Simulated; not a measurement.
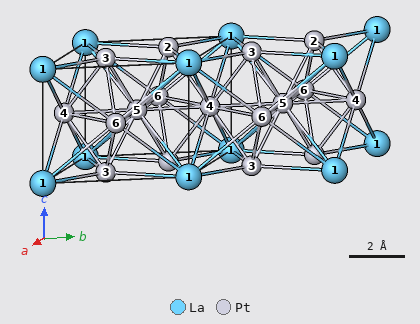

**Figure 1.** The structure (ball-and-stick view of the cell of the calculation, repeated 1 × 2 × 1, seen slightly off an axis; atoms are numbered from 1 in the order of the input).

Run report: LaPt₅, single-point calculation

LaPt₅ (P6/mmm, 6 atoms in the cell), computed with DFT PBE, scalar-relativistic, plane waves, PAW, no spin polarisation.

The structure was built on a prototype by a generator; it need not be a known phase. Figures and captions count atoms from 1; the log counts them from 0 in places.

Input:
```yaml
crystal:
  lattice:
    - [5.4837569019, 0.0, 0.0]
    - [-2.741878451, 4.7490727853, 0.0]
    - [0.0, 0.0, 4.2439509937]
  atoms:
    - { symbol: La, position: [0.0, 0.0, 0.0] }
    - { symbol: Pt, position: [0.3333333333, 0.6666666667, 0.0] }
    - { symbol: Pt, position: [0.6666666667, 0.3333333333, 0.0] }
    - { symbol: Pt, position: [0.5, 0.0, 0.5] }
    - { symbol: Pt, position: [0.5, 0.5, 0.5] }
    - { symbol: Pt, position: [0.0, 0.5, 0.5] }
basis:
  ecutwfc: 420
kpoints:
  mp_grid: { grid: [6, 6, 4] }
hamiltonian:
  xc: pbe
scf:
  occupations: { method: gaussian, width: 0.1 }
output:
  forces: true
  stress: true
  eigenvalues: true
```

Machine: 4 threads of Intel Xeon (Granite Rapids), 16 GiB of memory available, shared host.

Launch command:
```bash
dft run input.yaml --threads 4 --pin off --max-ram 10240MiB --backend cpu --events-out ev --progress --plain --runs-dir out
```

Output:
```
Engine: dft, x86_64-unknown-linux-gnu
Pseudopotentials: kind: paw
Pseudopotential: La, paw, valence charge 11, recommended cutoff 420 eV (normal), La.paw
Pseudopotential: Pt, paw, valence charge 18, recommended cutoff 420 eV (normal), Pt.paw
Functional definition: PBE
  parameter kappa = 0.804
  parameter beta = 0.06672455060314922
  exchange = pbe_x(kappa = kappa, mu = beta*pi^2/3)
  correlation = pbe_c(beta = beta)
Crystal: 6 atoms, lattice volume = 110.524 Å³
Basis set: ecut = 420 eV, 2145 PW (Γ), exchange–correlation on 80×80×60 points (8 copies of the dense FFT grid, shifted against one another)
Bands: 61, of which v1, the nominal top of the filled ones, is band 51 counted from 1 (50 counted from 0)
Symmetry: 24 space group operations
Space group: P6/mmm (ITA 191), of the structure as read, at distance tolerance 4.8e-5 Å
k-points: 21 of 144
Non-local potential: La, projectors of the file, l = 0: 3, l = 1: 2, l = 2: 2, l = 3: 3
Non-local potential: Pt, projectors of the file, l = 0: 3, l = 1: 2, l = 2: 2, l = 3: 1
PAW form: soft (Blöchl's): semilocal exchange-correlation on the pseudo side does not see the compensation charge
PAW one-centre angular grid: La, 590 points (default); XC on 64 Gauss nodes
PAW one-centre angular grid: Pt, 590 points (default); XC on 64 Gauss nodes
Initial density: superposition of atomic densities (neutral atoms: chi_scale 0, normalization atom), corrected by the library's trained network
Initial wavefunctions: pseudopotential atomic-orbital guess
Functional: x = pbe(κ = 0.804, μ = 0.2195149727645171), c = pbe(β = 0.06672455060314922)
SCF iter   1: F=—  HF=-68869.430469 eV  |F-HF|=—  |Δ(HF+E_count)|=         —  Δρ=5.06e-3  dr2=8.80e-3  ethr=1.77e-3  ⟨swp⟩=5.0  Hψ=4092  notcnv=0
preconditioner: auto → Kerker (q_TF=auto, 2.688 Å⁻¹)  [metal: Δε(μ)=0.009 eV  Ē_g=6.741 eV  σ=0.100 eV  W_gap=0.05  n_scr=32 (ndim 8)  ℏωp=27.1 eV  f_vac=0.004  D(μ)=5.29/eV (n_scr^D=44)]
SCF iter   2: F=—  HF=-68869.433667 eV  |F-HF|=—  |Δ(HF+E_count)|=   3.20e-3  Δρ=2.81e-3  dr2=3.44e-3  ethr=8.72e-6  ⟨swp⟩=2.1  Hψ=2139  notcnv=0
SCF iter   3: F=—  HF=-68869.434766 eV  |F-HF|=—  |Δ(HF+E_count)|=   1.10e-3  Δρ=3.74e-4  dr2=3.58e-4  ethr=3.41e-6  ⟨swp⟩=2.0  Hψ=1663  notcnv=0
SCF iter   4: F=—  HF=-68869.434731 eV  |F-HF|=—  |Δ(HF+E_count)|=   3.49e-5  Δρ=1.53e-4  dr2=6.23e-5  ethr=3.54e-7  ⟨swp⟩=2.0  Hψ=1730  notcnv=0
SCF iter   5: F=—  HF=-68869.434718 eV  |F-HF|=—  |Δ(HF+E_count)|=   1.26e-5  Δρ=6.11e-5  dr2=5.19e-6  ethr=6.17e-8  ⟨swp⟩=2.0  Hψ=1774  notcnv=0
SCF iter   6: F=—  HF=-68869.434719 eV  |F-HF|=—  |Δ(HF+E_count)|=   6.29e-7  Δρ=1.20e-5  dr2=1.22e-7  ethr=5.14e-9  ⟨swp⟩=2.0  Hψ=1974  notcnv=0
SCF iter   7: F=-68869.434719 eV  HF=-68869.434719 eV  |F-HF|=5.06e-9  |Δ(HF+E_count)|=   6.58e-8  Δρ=2.68e-6  dr2=5.37e-9  ethr=9.90e-11  ⟨swp⟩=7.8  Hψ=5255  notcnv=0
SCF 1 converged in 7 iterations: F = -68869.434719 eV  dr2 = 5.37e-9
  greatest PAW one-centre occupation: 1.000 electrons in one spin orbital (limit 2), on the Pt atom at site 5 (counted from 0), in its partial waves of l = 0
```

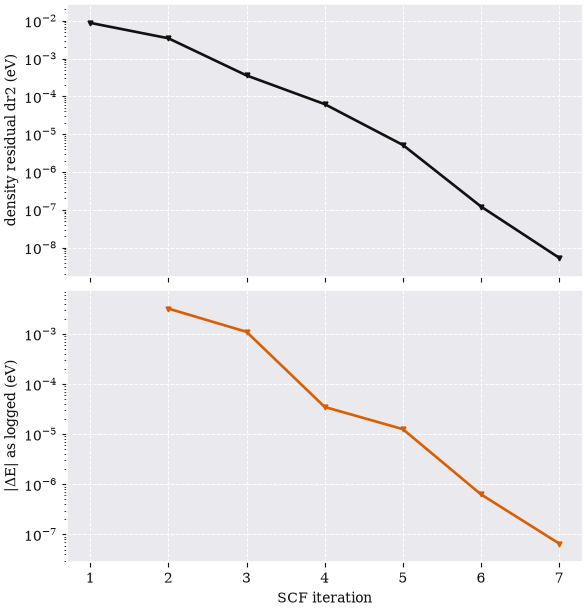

**Figure 2.** Convergence of the self-consistent field: density residual dr2 and size of the energy change against the SCF iteration. The residual falls at every step.

```
SCF converged after 7 iterations
Free energy (F): -68869.434719 eV
Harris-Foulkes:  -68869.434719 eV  (|F-HF|=5.06e-9)
Internal energy: -68869.408157 eV  (E = F + TS)
E sigma→0 (E₀):  -68869.421438 eV
Entropy (-TS):   -0.026562 eV (-4.427 meV/atom)
Fermi energy:    19.454605 eV
--- Per-component energies (eV) ---
  E_band       = -935.089033
  E_kinetic    = 3389.072634
  E_local      = -10524.863494  (includes V_loc(G=0)·N_el)
  E_nonlocal   = 1093.670254
  E_hartree    = 4142.775378
  E_xc         = -1452.784595
  E_vxc        = -1667.701250  (∫ρ·V_xc dr)
  E_paw        = -52688.489224  (= ΣΔE_a)
  E_vpaw       = -1510.821495  (= ΣTr[D̂ρ^β])
  E_aug_tail   = 0.000982  (compensation charges beyond the density's cutoff)
  E_ewald      = -12828.790093
  E_smearing   = -0.026562  (= −TS)
  E_closure    = 0.000000  (closes the sum)
  Σ components = -68869.434719   (vs F -68869.434719, Δ=0.00e0)
--- Forces (eV/Å), atoms counted from 1 ---
  atom   1  La    -0.00000000     0.00000000     0.00000000
  atom   2  Pt    -0.00000000    -0.00000000     0.00000000
  atom   3  Pt     0.00000000     0.00000000    -0.00000000
  atom   4  Pt     0.00000000     0.00000000     0.00000000
  atom   5  Pt     0.00000000     0.00000000     0.00000000
  atom   6  Pt     0.00000000     0.00000000     0.00000000
  max |Σ_I F_I| component: 2.31e-18 eV/Å
--- Stress (GPa, compression-positive) ---
        3.519632      -0.000000      -0.000000
        0.000000       3.519632      -0.000000
       -0.000000      -0.000000      16.606954
  P = ⅓ Tr σ = 7.8821 GPa (78.821 kbar)
--- Band table (eV; the first three rows and the last of 21) ---
  k-point 0: bands = ["-78.9565", "-78.9342", "-78.9342", "-78.6742", "-78.6738", "-33.5161", "-33.4806", "-33.2621", "-33.2621", "-33.1791", "-33.1791", "-33.1309", "-33.0078", "-33.0078", "-32.9231", "-32.8680", "-32.8395", "-32.8395", "-32.7741", "-32.7741", "-12.8173", "3.3914", "3.3914", "3.5095", "10.1657", "12.7486", "13.8535", "13.8535", "14.1690", "14.1690", "14.3072", "14.4804", "14.4804", "14.5924", "15.1733", "15.8822", "15.8822", "16.8926", "16.8926", "16.9512", "16.9512", "17.4520", "17.7051", "17.7051", "17.7458", "18.3660", "18.3660", "19.4341", "19.9148", "20.3647", "20.3647", "20.8658", "21.2663", "21.2663", "21.5188", "21.5188", "21.8968", "21.9089", "21.9783", "21.9783", "22.5079"]
  k-point 1: bands = ["-78.9553", "-78.9342", "-78.9342", "-78.6750", "-78.6742", "-33.5897", "-33.3954", "-33.2500", "-33.2500", "-33.2231", "-33.2231", "-33.0537", "-33.0072", "-33.0072", "-32.9584", "-32.9231", "-32.7940", "-32.7940", "-32.7877", "-32.7877", "-12.8092", "3.3527", "3.3950", "3.3950", "10.8793", "12.8960", "13.1453", "13.6244", "13.6244", "14.3670", "14.3670", "14.7046", "14.7046", "14.9124", "16.1384", "16.1384", "16.4412", "16.4412", "16.8175", "17.2135", "17.6630", "17.7507", "17.7507", "18.0539", "18.0539", "18.4228", "18.5475", "18.5475", "18.6180", "18.6180", "19.5780", "19.9158", "21.0308", "21.0308", "21.0403", "21.0403", "21.7824", "21.9759", "22.0125", "22.0125", "22.2239"]
  k-point 2: bands = ["-78.9540", "-78.9341", "-78.9341", "-78.6763", "-78.6742", "-33.6464", "-33.2593", "-33.2593", "-33.2372", "-33.2372", "-33.2210", "-33.1379", "-33.0063", "-33.0063", "-32.9935", "-32.9230", "-32.8020", "-32.8020", "-32.7563", "-32.7563", "-12.8010", "3.2042", "3.3986", "3.3986", "11.9550", "12.2627", "13.2392", "13.2392", "13.7929", "15.1401", "15.1429", "15.1429", "15.2118", "15.2118", "16.0731", "16.1336", "16.1336", "16.1451", "16.3494", "16.3494", "16.7808", "16.7808", "17.5840", "17.8461", "17.8461", "18.5215", "18.8699", "18.8699", "19.4590", "19.4590", "19.9169", "20.0498", "20.0498", "20.0790", "20.3068", "20.3068", "21.8268", "22.0381", "22.0439", "22.0439", "22.0446"]
  k-point 20: bands = ["-78.9441", "-78.9441", "-78.9342", "-78.6753", "-78.6753", "-33.4627", "-33.4627", "-33.2600", "-33.2403", "-33.2403", "-33.1871", "-33.0577", "-33.0363", "-33.0363", "-32.9752", "-32.9752", "-32.7985", "-32.7790", "-32.7790", "-32.7593", "-12.7985", "3.2381", "3.3942", "3.3942", "13.2981", "13.2981", "13.3937", "13.3937", "13.8903", "14.4747", "14.5783", "14.9756", "14.9756", "15.0549", "15.0549", "15.8121", "15.8121", "16.5134", "16.5134", "16.7272", "16.8970", "17.1527", "17.1527", "17.1661", "17.6905", "17.9363", "18.1586", "18.1586", "18.3010", "19.1948", "19.1948", "20.3839", "20.3839", "20.6161", "21.7274", "21.8840", "21.8840", "22.0332", "22.0332", "22.1079", "22.2594"]
```

Key numbers:

| quantity | value |
| --- | --- |
| outcome | converged |
| space group (tolerance 0.01 Å) | P6/mmm (191) |
| electrons treated | 101 |
| free energy | −68869.4347 eV |
| Fermi energy | 19.455 eV |
| gap on the k-point mesh | none (metallic) |
| pressure | 7.88 GPa |
| largest force (length of the vector) | under 0.001 eV/Å |
| wall time | 1.1 s (CPU time 3.6 s) |
| peak memory | 0.56 GiB |

Remarks:

Spin–orbit coupling is left out, which matters for Pt.
